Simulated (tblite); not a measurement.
**Run report: C₄H₅F₂O₂, geometry relaxation (part 1 of 2)**

C₄H₅F₂O₂, multiplicity 2, computed with GFN2-xTB geometry optimisation, gas phase (tblite 0.8.0).

It belongs to a series of runs on one base structure; here: H removed from sp3 C.

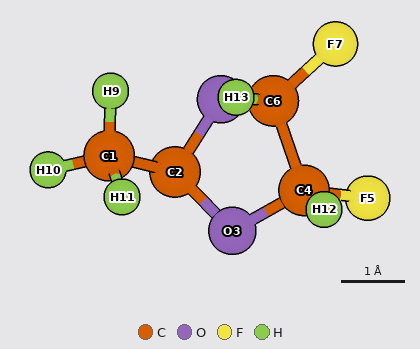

Fig. 1: The starting structure (ball-and-stick view, seen on its broad side; atoms are numbered from 1 in the order of the input).

## Key numbers

```json
{"quantity": "outcome", "value": "converged"}
{"quantity": "total energy", "value": "−779.7531 eV"}
{"quantity": "hardware", "value": "1 CPU thread, shared host"}
{"quantity": "peak memory", "value": "0.18 GiB"}
```

## The input
```
{"job": {"kind": "relax", "xc": "GFN2-xTB", "basis": "xTB"}, "charge": 0, "multiplicity": 2}
C      1.768400    -0.027800    -0.312300
C      0.446100    -0.084800    -1.098400
O     -0.332100     1.034200    -0.871200
C     -1.326200     0.703300     0.028900
F     -2.563600     0.584100    -0.556100
C     -0.819400    -0.643300     0.537000
F     -1.789500    -1.402500     1.107400
O     -0.322700    -1.174100    -0.660600
H      1.856700    -0.844700     0.428700
H      2.593800    -0.078800    -1.026000
H      1.811000     0.933000     0.260100
H     -1.348500     1.404800     0.902800
H      0.021600    -0.402700     1.241900
```

The first line tells a small driver script what to run in tblite; the rest is the geometry in Å.

Launched with:
```bash
OMP_NUM_THREADS=1 python <driver script> task.json out
```

## Log
```
step      E/eV     max force
  0    -778.67325    1.986
  1    -778.81025    1.136
  2    -778.90849    0.649
  3    -778.94931    0.527
  4    -779.00167    0.614
  5    -779.04784    0.658
  6    -779.09353    0.500
  7    -779.12264    0.466
  8    -779.14671    0.412
  9    -779.17620    0.609
 10    -779.21646    0.676
 11    -779.26440    0.749
 12    -779.32060    0.788
 13    -779.39041    0.705
 14    -779.47059    0.806
 15    -779.53306    0.635
 16    -779.56553    0.646
 17    -779.58155    0.956
 18    -779.60916    0.389
 19    -779.62177    0.348
 20    -779.63883    0.258
 21    -779.64935    0.266
 22    -779.66206    0.287
 23    -779.67236    0.307
 24    -779.68198    0.336
 25    -779.68988    0.407
 26    -779.69811    0.292
 27    -779.70593    0.184
 28    -779.71199    0.202
 29    -779.71499    0.197
 30    -779.71901    0.115
 31    -779.72088    0.097
 32    -779.72251    0.102
 33    -779.72446    0.146
 34    -779.72702    0.145
 35    -779.72996    0.126
 36    -779.73221    0.085
 37    -779.73361    0.085
 38    -779.73455    0.070
 39    -779.73532    0.054
 40    -779.73574    0.049
 41    -779.73602    0.039
 42    -779.73619    0.026
 43    -779.73631    0.027
 44    -779.73639    0.023
 45    -779.73647    0.022
 46    -779.73656    0.025
 47    -779.73664    0.030
 48    -779.73671    0.029
 49    -779.73676    0.027
 50    -779.73682    0.026
 51    -779.73688    0.023
 52    -779.73693    0.024
 53    -779.73699    0.031
 54    -779.73709    0.037
 55    -779.73725    0.043
 56    -779.73753    0.051
 57    -779.73797    0.068
 58    -779.73860    0.080
 59    -779.73944    0.078
 60    -779.74032    0.070
 61    -779.74115    0.067
 62    -779.74180    0.067
 63    -779.74166    0.138
 64    -779.74249    0.055
 65    -779.74271    0.040
 66    -779.74311    0.044
 67    -779.74331    0.040
 68    -779.74381    0.057
 69    -779.74428    0.064
 70    -779.74465    0.040
 71    -779.74482    0.032
 72    -779.74489    0.035
 73    -779.74502    0.028
 74    -779.74519    0.027
 75    -779.74538    0.033
 76    -779.74552    0.035
 77    -779.74574    0.049
 78    -779.74611    0.066
 79    -779.74690    0.074
 80    -779.74797    0.080
 81    -779.74916    0.083
 82    -779.74862    0.251
 83    -779.75082    0.098
 84    -779.75142    0.064
 85    -779.75213    0.051
 86    -779.75256    0.037
 87    -779.75271    0.026
 88    -779.75291    0.019
 89    -779.75296    0.014
 90    -779.75298    0.013
 91    -779.75300    0.019
 92    -779.75301    0.017
 93    -779.75303    0.014
 94    -779.75305    0.014
 95    -779.75307    0.013
 96    -779.75310    0.013
 97    -779.75311    0.011
 98    -779.75313    0.007
```

## Trajectory as extended XYZ (Å, eV, eV/Å), 36 of the 99 frames kept, from step=0 to step=98
```
13
Properties=species:S:1:pos:R:3:forces:R:3 step=0 energy=-778.67325
C     1.7684   -0.0278   -0.3123    0.3720   0.5920  -0.3720
C     0.4461   -0.0848   -1.0984   -0.0630  -0.8330   1.8020
O    -0.3321    1.0342   -0.8712   -0.3520   0.7800  -0.3180
C    -1.3262    0.7033    0.0289   -0.3240   0.6280   0.7480
F    -2.5636    0.5841   -0.5561    0.6210   0.3450   0.2930
C    -0.8194   -0.6433    0.5370   -0.7080  -0.5730  -0.2240
F    -1.7895   -1.4025    1.1074    0.7710   0.2290  -0.2190
O    -0.3227   -1.1741   -0.6606    0.7430  -0.1620   0.2470
H     1.8567   -0.8447    0.4287   -0.0550   0.1580  -0.7280
H     2.5938   -0.0788   -1.0260    0.0650   0.0480   0.3550
H     1.8110    0.9330    0.2601    0.1030  -0.5870  -0.7150
H    -1.3485    1.4048    0.9028   -0.4620   0.0810  -0.9200
H     0.0216   -0.4027    1.2419   -0.7120  -0.7060   0.0510
13
Properties=species:S:1:pos:R:3:forces:R:3 step=3 energy=-778.94931
C     1.7816   -0.0121   -0.3295    0.1200  -0.0620  -0.0660
C     0.4503   -0.1015   -1.0123    0.0760   0.3200  -0.3410
O    -0.3491    1.0533   -0.8756    0.1900  -0.3410   0.1500
C    -1.3294    0.7224    0.0436    0.0480  -0.0940  -0.1290
F    -2.5413    0.6097   -0.5422   -0.3000   0.2150  -0.1080
C    -0.8418   -0.6555    0.5267   -0.0310   0.0040   0.1800
F    -1.7669   -1.4105    1.1033   -0.3580  -0.3840   0.0500
O    -0.2888   -1.1913   -0.6338    0.0370  -0.0500   0.3130
H     1.8580   -0.8352    0.3815    0.1660  -0.1490  -0.1450
H     2.6092   -0.0743   -1.0159    0.2650   0.0570  -0.2090
H     1.8223    0.9170    0.2223    0.2280   0.3540  -0.0580
H    -1.3814    1.4306    0.8656   -0.2370   0.4460   0.0250
H    -0.0272   -0.4522    1.2487   -0.2050  -0.3160   0.3390
13
Properties=species:S:1:pos:R:3:forces:R:3 step=6 energy=-779.09353
C     1.8218    0.0021   -0.3580    0.1900   0.1210  -0.0640
C     0.4658   -0.0913   -0.9876   -0.0310  -0.4290  -0.2090
O    -0.3398    1.0299   -0.8557   -0.0630   0.1440   0.1360
C    -1.3406    0.7301    0.0508   -0.2770   0.0160   0.2380
F    -2.5614    0.6663   -0.5486    0.0400  -0.0870  -0.1480
C    -0.8771   -0.6733    0.5544   -0.1490  -0.1040   0.3010
F    -1.8052   -1.4738    1.0963   -0.2600   0.0680  -0.3760
O    -0.2479   -1.2043   -0.5668   -0.0450   0.2900  -0.0840
H     1.8907   -0.8496    0.3170    0.2600   0.0580   0.1060
H     2.6616   -0.0599   -1.0423   -0.0720   0.0600  -0.2110
H     1.8738    0.9525    0.1758    0.2000  -0.0760  -0.0080
H    -1.4439    1.5145    0.8250    0.1970  -0.2690  -0.1350
H    -0.1022   -0.5428    1.3219    0.0100   0.2070   0.4550
13
Properties=species:S:1:pos:R:3:forces:R:3 step=8 energy=-779.14671
C     1.8481    0.0107   -0.3741   -0.0590  -0.0680  -0.1310
C     0.4708   -0.1044   -0.9955   -0.0750   0.0650   0.3860
O    -0.3374    1.0228   -0.8355   -0.0420   0.0580   0.1050
C    -1.3583    0.7291    0.0621    0.0950  -0.0970  -0.0320
F    -2.5705    0.6831   -0.5621    0.1740  -0.2170  -0.0390
C    -0.8972   -0.6821    0.5855    0.0010   0.1180  -0.0300
F    -1.8435   -1.4989    1.0693   -0.0930   0.1720  -0.3630
O    -0.2379   -1.1938   -0.5409   -0.1060  -0.0700   0.1280
H     1.9234   -0.8510    0.2979    0.2490   0.2640   0.0110
H     2.6799   -0.0495   -1.0703   -0.1380   0.0520  -0.1790
H     1.9092    0.9659    0.1578    0.0950  -0.2280  -0.0710
H    -1.4568    1.5350    0.8053    0.1630  -0.2400   0.0670
H    -0.1342   -0.5664    1.3827   -0.2640   0.1920   0.1460
13
Properties=species:S:1:pos:R:3:forces:R:3 step=11 energy=-779.26440
C     1.8937    0.0183   -0.4307   -0.1430  -0.1440   0.0450
C     0.4692   -0.1185   -0.9453    0.1850   0.3850   0.2700
O    -0.3313    1.0179   -0.7769    0.2380  -0.1140  -0.0830
C    -1.3777    0.7134    0.0816    0.3500   0.0760  -0.2310
F    -2.5575    0.6719   -0.5984    0.0910  -0.2570   0.0910
C    -0.9440   -0.6837    0.6430    0.0060   0.0470  -0.3110
F    -1.9465   -1.5169    0.9456   -0.0360   0.1690   0.1200
O    -0.2292   -1.1856   -0.4563    0.2720  -0.2830   0.4100
H     2.0438   -0.8099    0.2631    0.1440  -0.0200  -0.0670
H     2.6878   -0.0191   -1.1714   -0.2580  -0.0590  -0.2460
H     2.0025    0.9566    0.1071   -0.0700   0.1400  -0.0440
H    -1.4561    1.5342    0.7855   -0.1830   0.0940   0.4970
H    -0.2591   -0.5782    1.5353   -0.5960  -0.0340  -0.4520
13
Properties=species:S:1:pos:R:3:forces:R:3 step=14 energy=-779.47059
C     1.9757    0.0279   -0.5274    0.3720   0.1880   0.2630
C     0.5089   -0.1189   -0.7798    0.3710  -0.5450  -0.4630
O    -0.2850    1.0086   -0.6871    0.1460  -0.0130   0.0620
C    -1.3673    0.7164    0.1016   -0.1940   0.0460   0.2080
F    -2.5051    0.6196   -0.6442   -0.0290   0.1460  -0.0400
C    -1.0495   -0.6951    0.6965   -0.0440  -0.1400   0.0850
F    -2.1291   -1.5105    0.7377    0.1530   0.3360   0.1250
O    -0.1332   -1.2081   -0.2172    0.2970   0.4900   0.3380
H     2.2932   -0.7450    0.1646    0.0300  -0.3750  -0.1540
H     2.6472    0.0241   -1.3961   -0.5380  -0.1800   0.0250
H     2.1653    0.9635   -0.0127   -0.0910   0.4300  -0.0240
H    -1.5053    1.5461    0.8141   -0.2060  -0.2870   0.0560
H    -0.6201   -0.6281    1.7322   -0.2690  -0.0960  -0.4800
13
Properties=species:S:1:pos:R:3:forces:R:3 step=17 energy=-779.58155
C     2.0502    0.0466   -0.5498   -0.2930   0.0270   0.0530
C     0.5719   -0.1518   -0.7131   -0.4330   0.1970   0.1450
O    -0.2343    0.9901   -0.6292   -0.0720  -0.0380   0.2020
C    -1.3608    0.7169    0.1194    0.0790  -0.1430  -0.1840
F    -2.4726    0.6076   -0.6695    0.0470   0.3090  -0.1410
C    -1.0992   -0.6987    0.7128   -0.0740   0.3840  -0.1660
F    -2.2048   -1.4666    0.6392   -0.0690  -0.2610  -0.4230
O    -0.0399   -1.1829   -0.0222    0.2230  -0.2590   0.0020
H     2.4350   -0.7510    0.0808    0.0530  -0.0010  -0.0770
H     2.5494    0.0222   -1.5148    0.0610  -0.0130  -0.0060
H     2.2369    1.0197   -0.0878    0.0140  -0.0920  -0.0710
H    -1.5652    1.5195    0.8515    0.0760  -0.2310  -0.1990
H    -0.8709   -0.6712    1.7649    0.3880   0.1190   0.8660
13
Properties=species:S:1:pos:R:3:forces:R:3 step=20 energy=-779.63883
C     2.0516    0.0503   -0.5663   -0.1060  -0.0930  -0.0730
C     0.5640   -0.1549   -0.6829    0.0930  -0.0140   0.1390
O    -0.2289    0.9852   -0.5916    0.0580   0.0510  -0.0230
C    -1.3653    0.7040    0.1187   -0.0010   0.0660  -0.0140
F    -2.4609    0.6327   -0.6950    0.0380   0.0730  -0.1340
C    -1.1203   -0.6932    0.7394    0.1540  -0.1720   0.0860
F    -2.2180   -1.4726    0.5682    0.2310  -0.0910  -0.0600
O    -0.0198   -1.1812    0.0442   -0.0630   0.0720   0.2280
H     2.4838   -0.7424    0.0447   -0.1130   0.0370  -0.0760
H     2.5337    0.0265   -1.5459   -0.1060  -0.0190   0.0570
H     2.2693    1.0228   -0.1192   -0.0980  -0.0570  -0.0200
H    -1.5731    1.5015    0.8360   -0.0430   0.0910   0.1380
H    -0.9205   -0.6782    1.8321   -0.0430   0.0570  -0.2480
13
Properties=species:S:1:pos:R:3:forces:R:3 step=22 energy=-779.66206
C     2.0522    0.0507   -0.5783    0.0800  -0.0670  -0.1060
C     0.5727   -0.1631   -0.6370    0.0930  -0.0350   0.0490
O    -0.2116    0.9835   -0.5612    0.0230  -0.0010  -0.0030
C    -1.3623    0.7017    0.1179   -0.0340   0.1120   0.1040
F    -2.4400    0.6555   -0.7237    0.0900  -0.0570  -0.0660
C    -1.1286   -0.6945    0.7533    0.0400  -0.0870  -0.0170
F    -2.2115   -1.4720    0.5039    0.1400  -0.2510  -0.0010
O     0.0150   -1.1732    0.1377   -0.0960   0.1950   0.0930
H     2.5236   -0.7407    0.0003   -0.1190   0.0230   0.0580
H     2.4878    0.0221   -1.5755   -0.0360   0.0230  -0.0880
H     2.2846    1.0307   -0.1530   -0.0850  -0.1100   0.0230
H    -1.5932    1.4823    0.8454   -0.0040   0.1890   0.1330
H    -0.9931   -0.6826    1.8526   -0.0920   0.0660  -0.1780
13
Properties=species:S:1:pos:R:3:forces:R:3 step=25 energy=-779.68988
C     2.0605    0.0405   -0.6131   -0.0140   0.0440   0.0700
C     0.5940   -0.1745   -0.5531   -0.1550   0.1000  -0.2670
O    -0.1830    0.9822   -0.5109   -0.0230   0.0670   0.1870
C    -1.3592    0.7140    0.1315   -0.0190  -0.0920   0.0290
F    -2.3883    0.6830   -0.7729    0.0330  -0.0650   0.1440
C    -1.1440   -0.7002    0.7665   -0.2960   0.2740  -0.0560
F    -2.1703   -1.5162    0.4035    0.1020  -0.1670  -0.0310
O     0.0613   -1.1350    0.2954    0.2070  -0.0100  -0.1080
H     2.5663   -0.7366   -0.0595    0.0780  -0.1490   0.1300
H     2.4124    0.0184   -1.6375    0.0520  -0.0040  -0.2030
H     2.2941    1.0231   -0.2032    0.0880   0.0130   0.0410
H    -1.6247    1.4827    0.8758    0.1030  -0.0110  -0.1840
H    -1.1235   -0.6810    1.8598   -0.1550  -0.0010   0.2470
13
Properties=species:S:1:pos:R:3:forces:R:3 step=28 energy=-779.71199
C     2.0669    0.0356   -0.6305   -0.0650  -0.0160   0.0140
C     0.5923   -0.1726   -0.5439   -0.0230   0.0500  -0.0210
O    -0.1749    0.9880   -0.4731    0.0420   0.1300   0.0230
C    -1.3636    0.7121    0.1421    0.0220   0.0420  -0.0440
F    -2.3701    0.6881   -0.7806   -0.1170  -0.0860   0.0210
C    -1.1662   -0.6940    0.7778    0.1750  -0.0970   0.0250
F    -2.1398   -1.5533    0.3650    0.0760   0.0460   0.0060
O     0.0755   -1.1072    0.3479    0.0240   0.0230   0.0060
H     2.5859   -0.7419   -0.0755   -0.0620  -0.0060  -0.0630
H     2.3952    0.0197   -1.6715   -0.0140  -0.0440   0.0930
H     2.3109    1.0179   -0.2204    0.0540  -0.0410  -0.0070
H    -1.6274    1.4938    0.8666    0.0120   0.0160  -0.0200
H    -1.1893   -0.6858    1.8785   -0.1230  -0.0160  -0.0320
13
Properties=species:S:1:pos:R:3:forces:R:3 step=31 energy=-779.72088
C     2.0605    0.0297   -0.6398    0.0320   0.0140  -0.0170
C     0.5894   -0.1642   -0.5305    0.0590   0.0580   0.0510
O    -0.1636    1.0058   -0.4454   -0.0500  -0.0290  -0.0550
C    -1.3619    0.7170    0.1442   -0.0170  -0.0200   0.0230
F    -2.3637    0.6851   -0.7856   -0.0180  -0.0680   0.0250
C    -1.1610   -0.6951    0.7825    0.0200   0.0320   0.0400
F    -2.0988   -1.5768    0.3344   -0.0160   0.0610  -0.0710
O     0.0971   -1.0828    0.3929    0.0030   0.0600   0.0130
H     2.5854   -0.7505   -0.0964   -0.0690  -0.0380  -0.0300
H     2.3716    0.0115   -1.6836    0.0120  -0.0350   0.0120
H     2.3210    1.0084   -0.2338    0.0630  -0.0020   0.0060
H    -1.6317    1.5000    0.8639   -0.0450  -0.0090   0.0170
H    -1.2487   -0.6876    1.8792    0.0260  -0.0240  -0.0130
13
Properties=species:S:1:pos:R:3:forces:R:3 step=34 energy=-779.72702
C     2.0656    0.0305   -0.6486   -0.0010   0.0010   0.0200
C     0.6000   -0.1499   -0.5032   -0.0460   0.0000   0.0130
O    -0.1622    1.0144   -0.4351   -0.0770  -0.0070  -0.0360
C    -1.3617    0.7174    0.1492   -0.0400  -0.0040   0.0360
F    -2.3618    0.6658   -0.7837    0.0410  -0.0140   0.0380
C    -1.1561   -0.6920    0.7906   -0.1370   0.0320  -0.0330
F    -2.0812   -1.5697    0.2938    0.1150   0.0260  -0.0390
O     0.1181   -1.0573    0.4393   -0.0860   0.0400   0.0580
H     2.5849   -0.7625   -0.1229   -0.0020  -0.0520   0.0480
H     2.3509   -0.0009   -1.6972    0.0270   0.0190  -0.0660
H     2.3480    1.0050   -0.2482    0.0940  -0.0030  -0.0010
H    -1.6471    1.4971    0.8678   -0.0180  -0.0040  -0.0250
H    -1.3019   -0.6973    1.8804    0.1310  -0.0340  -0.0140
13
Properties=species:S:1:pos:R:3:forces:R:3 step=36 energy=-779.73221
C     2.0679    0.0308   -0.6536   -0.0290  -0.0200   0.0320
C     0.6026   -0.1347   -0.4880   -0.0600  -0.0550  -0.0260
O    -0.1719    1.0211   -0.4342   -0.0040   0.0370  -0.0160
C    -1.3674    0.7176    0.1559   -0.0360   0.0630  -0.0300
F    -2.3634    0.6504   -0.7771   -0.0470   0.0150  -0.0260
C    -1.1585   -0.6860    0.7965   -0.0230  -0.0420  -0.0480
F    -2.0575   -1.5700    0.2651    0.0520  -0.0040   0.0100
O     0.1250   -1.0346    0.4660    0.0230   0.0180   0.0460
H     2.5719   -0.7776   -0.1359    0.0280  -0.0180   0.0670
H     2.3485   -0.0090   -1.7049   -0.0320   0.0440  -0.0290
H     2.3753    0.9992   -0.2545    0.0770  -0.0340  -0.0060
H    -1.6593    1.5021    0.8641   -0.0230   0.0200   0.0310
H    -1.3176   -0.7088    1.8829    0.0750  -0.0210  -0.0030
13
Properties=species:S:1:pos:R:3:forces:R:3 step=39 energy=-779.73532
C     2.0643    0.0266   -0.6546    0.0250  -0.0160  -0.0130
C     0.5980   -0.1285   -0.4827    0.0310   0.0230  -0.0040
O    -0.1777    1.0287   -0.4322   -0.0040  -0.0100  -0.0220
C    -1.3747    0.7229    0.1564   -0.0010  -0.0090  -0.0170
F    -2.3686    0.6482   -0.7786   -0.0330   0.0280  -0.0010
C    -1.1584   -0.6836    0.7971    0.0370   0.0210   0.0130
F    -2.0290   -1.5795    0.2462   -0.0380  -0.0170   0.0110
O     0.1342   -1.0143    0.4896    0.0470   0.0170  -0.0200
H     2.5603   -0.7902   -0.1385    0.0050   0.0220   0.0180
H     2.3401   -0.0112   -1.7088   -0.0460   0.0160   0.0150
H     2.3953    0.9893   -0.2581    0.0150  -0.0500   0.0120
H    -1.6692    1.5080    0.8644   -0.0190  -0.0180   0.0040
H    -1.3189   -0.7161    1.8822   -0.0210  -0.0060   0.0050
13
Properties=species:S:1:pos:R:3:forces:R:3 step=42 energy=-779.73619
C     2.0661    0.0249   -0.6545   -0.0020   0.0070   0.0030
C     0.6000   -0.1246   -0.4821    0.0020   0.0180   0.0120
O    -0.1804    1.0301   -0.4364   -0.0120   0.0000  -0.0190
C    -1.3765    0.7233    0.1547    0.0040  -0.0130   0.0020
F    -2.3744    0.6474   -0.7770    0.0050   0.0220   0.0120
C    -1.1552   -0.6821    0.7971   -0.0100  -0.0020  -0.0040
F    -2.0271   -1.5781    0.2440    0.0140  -0.0150   0.0140
O     0.1394   -1.0081    0.4926   -0.0210  -0.0070   0.0010
H     2.5591   -0.7920   -0.1365    0.0060  -0.0050  -0.0080
H     2.3339   -0.0103   -1.7092    0.0030  -0.0020  -0.0200
H     2.4047    0.9832   -0.2570    0.0130   0.0020   0.0220
H    -1.6738    1.5059    0.8653    0.0050  -0.0150  -0.0150
H    -1.3202   -0.7190    1.8814   -0.0070   0.0120   0.0010
13
Properties=species:S:1:pos:R:3:forces:R:3 step=45 energy=-779.73647
C     2.0668    0.0251   -0.6548    0.0020   0.0070   0.0020
C     0.6008   -0.1218   -0.4807   -0.0010  -0.0160   0.0030
O    -0.1828    1.0304   -0.4398    0.0020  -0.0050  -0.0010
C    -1.3773    0.7225    0.1543   -0.0080   0.0050  -0.0110
F    -2.3763    0.6506   -0.7756   -0.0140  -0.0060  -0.0080
C    -1.1555   -0.6822    0.7972   -0.0030  -0.0090  -0.0010
F    -2.0245   -1.5819    0.2454    0.0040  -0.0020   0.0060
O     0.1394   -1.0066    0.4931    0.0000   0.0040   0.0020
H     2.5586   -0.7932   -0.1372   -0.0010  -0.0070  -0.0210
H     2.3332   -0.0097   -1.7109    0.0000   0.0040   0.0130
H     2.4092    0.9808   -0.2541    0.0100   0.0070   0.0070
H    -1.6747    1.5052    0.8636    0.0130  -0.0010   0.0160
H    -1.3212   -0.7188    1.8818   -0.0030   0.0170  -0.0080
13
Properties=species:S:1:pos:R:3:forces:R:3 step=48 energy=-779.73671
C     2.0673    0.0260   -0.6547    0.0020  -0.0070   0.0030
C     0.6018   -0.1209   -0.4769    0.0040   0.0000  -0.0050
O    -0.1839    1.0302   -0.4414   -0.0020  -0.0100  -0.0010
C    -1.3787    0.7222    0.1524   -0.0020  -0.0030   0.0000
F    -2.3786    0.6531   -0.7766   -0.0050  -0.0110   0.0020
C    -1.1560   -0.6824    0.7968   -0.0020   0.0150   0.0000
F    -2.0186   -1.5866    0.2437   -0.0090  -0.0020  -0.0040
O     0.1412   -1.0028    0.4996    0.0050   0.0000   0.0050
H     2.5586   -0.7964   -0.1432    0.0020  -0.0030  -0.0090
H     2.3286   -0.0093   -1.7121    0.0060   0.0250   0.0140
H     2.4150    0.9794   -0.2513   -0.0020  -0.0130  -0.0080
H    -1.6741    1.5027    0.8655    0.0080   0.0040   0.0010
H    -1.3268   -0.7148    1.8804   -0.0030   0.0050   0.0030
```

Run time: the GFN2-xTB geometry optimisation behind this (13 atoms in its input) took 0.41 s (wall time) on one thread of Arm Neoverse V2. The machine was shared with other jobs, which can slow a run.
